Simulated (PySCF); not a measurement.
**C$_{6}$H$_{12}$FNSi: NMR shielding calculation**

The run: NMR shielding calculation of C$_{6}$H$_{12}$FNSi, SMILES C=CCN([SiH3])[C@@H]1C[C@@H]1F. Method and program: GIAO B97-2/6-31G* NMR shielding, non-relativistic, gas phase (PySCF 2.14.0).

The geometry comes from this level: GFN1-xTB. Figures and captions count atoms from 1; the log counts them from 0 in places.

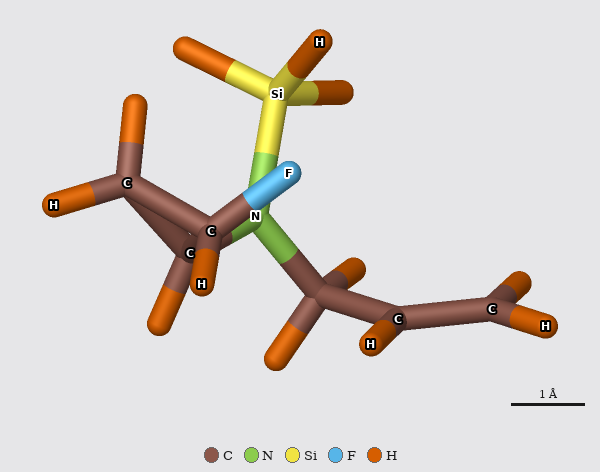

The structure (stick view, seen at a tilt). Bond lengths as drawn: C–C 1.32 to 1.50 Å, C–F 1.36 Å, C–H 1.08 to 1.10 Å, C–N 1.45 to 1.48 Å, H–Si 1.45 Å and N–Si 1.74 Å.

### Summary

```csv
quantity,value
outcome,converged
total energy,−679.721168 hartree
HOMO,−5.65 eV
LUMO,0.70 eV
dipole moment,1.81 D
"isotropic shielding, C",65.8 to 184.9 ppm
"isotropic shielding, N",241.3 ppm
"isotropic shielding, Si",444.0 ppm
"isotropic shielding, F",421.5 ppm
"isotropic shielding, H",25.8 to 31.7 ppm
hardware,"1 CPU thread, shared host"
wall time,20 s
peak memory,0.88 GiB
```

### Input
```
{"job": {"xc": "B97-2", "basis": "6-31G*", "kind": "nmr", "pop": false}, "charge": 0, "multiplicity": 1}
C      3.032441     0.122277     0.368654
C      1.960608    -0.085079    -0.378243
C      0.982229     0.997310    -0.742976
N     -0.371349     0.690390    -0.220442
Si    -0.931236     1.225065     1.333251
C     -1.000280    -0.353525    -0.997612
C     -2.304879    -0.937779    -0.530879
C     -1.049826    -1.740251    -0.437011
F     -0.549304    -1.888250     0.817662
H      3.716141    -0.675572     0.626329
H      3.284053     1.101069     0.757989
H      1.726333    -1.077666    -0.752005
H      1.304764     1.956322    -0.324504
H      0.924707     1.102459    -1.833823
H     -0.057095     2.326532     1.676949
H     -0.888221     0.222612     2.376163
H     -2.289842     1.711624     1.185084
H     -0.857391    -0.257496    -2.072910
H     -3.046398    -1.209954    -1.271475
H     -2.718034    -0.583843     0.406978
H     -0.876341    -2.629302    -1.035030
```

The first line tells a small driver script what to run in PySCF; the rest is the geometry in Å.

Run as:
```bash
OMP_NUM_THREADS=1 python <driver script> task.json out
```

### What the program printed
```
coarse grid: 17728 points
cycle   1  E = -679.7220353261  dE =  1.106e+00  |g| = 5.960e-01  |ddm| = 4.171e+00
cycle   2  E = -679.6861650145  dE =  3.587e-02  |g| = 7.674e-01  |ddm| = 1.245e+00
cycle   3  E = -679.7958899782  dE = -1.097e-01  |g| = 9.119e-02  |ddm| = 7.376e-01
cycle   4  E = -679.7974549124  dE = -1.565e-03  |g| = 3.116e-02  |ddm| = 1.034e-01
cycle   5  E = -679.7976766285  dE = -2.217e-04  |g| = 9.013e-03  |ddm| = 3.538e-02
cycle   6  E = -679.7976927933  dE = -1.616e-05  |g| = 3.676e-03  |ddm| = 1.173e-02
cycle   7  E = -679.7976959821  dE = -3.189e-06  |g| = 6.601e-04  |ddm| = 4.052e-03
final grid: 166240 points
cycle   8  E = -679.7211628154  dE = -4.658e-05  |g| = 4.545e-03  |ddm| = 2.707e-02
cycle   9  E = -679.7211609717  dE =  1.844e-06  |g| = 5.534e-03  |ddm| = 9.720e-03
cycle  10  E = -679.7211675934  dE = -6.622e-06  |g| = 7.830e-04  |ddm| = 5.312e-03
cycle  11  E = -679.7211677427  dE = -1.493e-07  |g| = 1.889e-04  |ddm| = 7.983e-04
cycle  12  E = -679.7211677505  dE = -7.749e-09  |g| = 8.691e-05  |ddm| = 2.118e-04
cycle  13  E = -679.7211677521  dE = -1.635e-09  |g| = 1.997e-05  |ddm| = 9.820e-05
cycle  14  E = -679.7211677522  dE = -8.231e-11  |g| = 5.217e-06  |ddm| = 2.554e-05
```

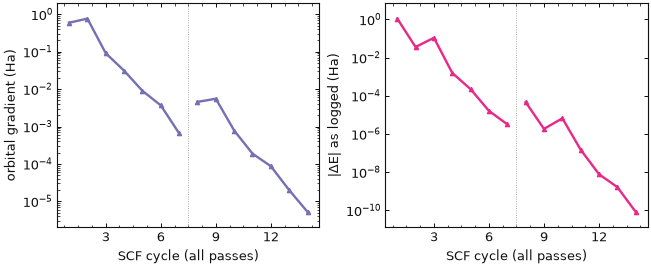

Convergence of the self-consistent field: orbital gradient and size of the energy change against the SCF cycle. The dotted line marks the change from a coarse to the final integration grid. The first 7 cycles use a coarse grid, the final grid takes over at cycle 8, and the field converges after 14 cycles in all.

```
converged SCF energy = -679.7211677522

GIAO shielding tensors (ppm)
atom      isotropic    diamagn.    paramagn.     s11        s22        s33       span
  0 C       87.429     257.219    -169.789     -5.462     99.926    167.824    173.286
  1 C       65.756     255.049    -189.293    -44.566     70.701    171.132    215.698
  2 C      134.271     245.330    -111.059    118.401    123.119    161.293     42.892
  3 N      241.312     320.428     -79.116    199.577    242.522    281.837     82.261
  4 Si     443.997     884.163    -440.166    405.657    421.031    505.302     99.645
  5 C      155.782     246.441     -90.659    127.139    132.479    207.728     80.589
  6 C      184.852     260.735     -75.884    157.932    176.295    220.327     62.396
  7 C      127.820     244.860    -117.040     77.912    103.664    201.883    123.970
  8 F      421.474     475.937     -54.463    394.616    410.388    459.418     64.802
  9 H       27.473      30.117      -2.644     24.905     26.112     31.401      6.495
 10 H       27.339      31.905      -4.566     24.264     26.376     31.376      7.112
 11 H       25.809      32.215      -6.405     22.550     23.963     30.914      8.364
 12 H       28.811      32.696      -3.885     24.896     27.773     33.765      8.869
 13 H       29.022      30.834      -1.812     25.190     28.331     33.546      8.355
 14 H       28.090      32.408      -4.318     24.529     26.623     33.118      8.589
 15 H       28.017      32.394      -4.377     23.520     27.072     33.458      9.937
 16 H       27.851      31.511      -3.661     24.106     25.615     33.831      9.725
 17 H       30.322      31.160      -0.837     24.796     28.777     37.393     12.597
 18 H       31.670      30.452       1.218     26.249     27.299     41.461     15.212
 19 H       31.422      32.837      -1.415     25.461     31.166     37.638     12.176
 20 H       28.036      29.372      -1.336     23.171     26.720     34.215     11.044
```

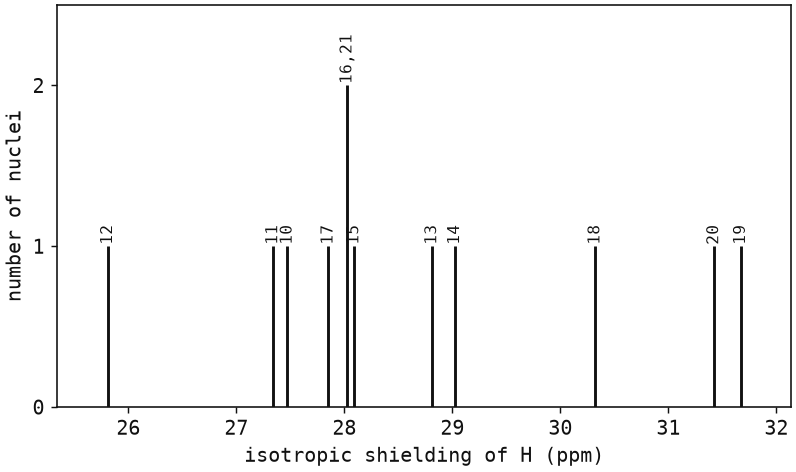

Isotropic shieldings of the hydrogen nuclei in this fixed geometry, labelled by atom number; shielding grows to the right, so chemical shift grows to the left. The least shielded is H12 (25.8 ppm), the most shielded H19 (31.7 ppm).

Hardware: one thread of Arm Neoverse V2. The machine was shared with other jobs.
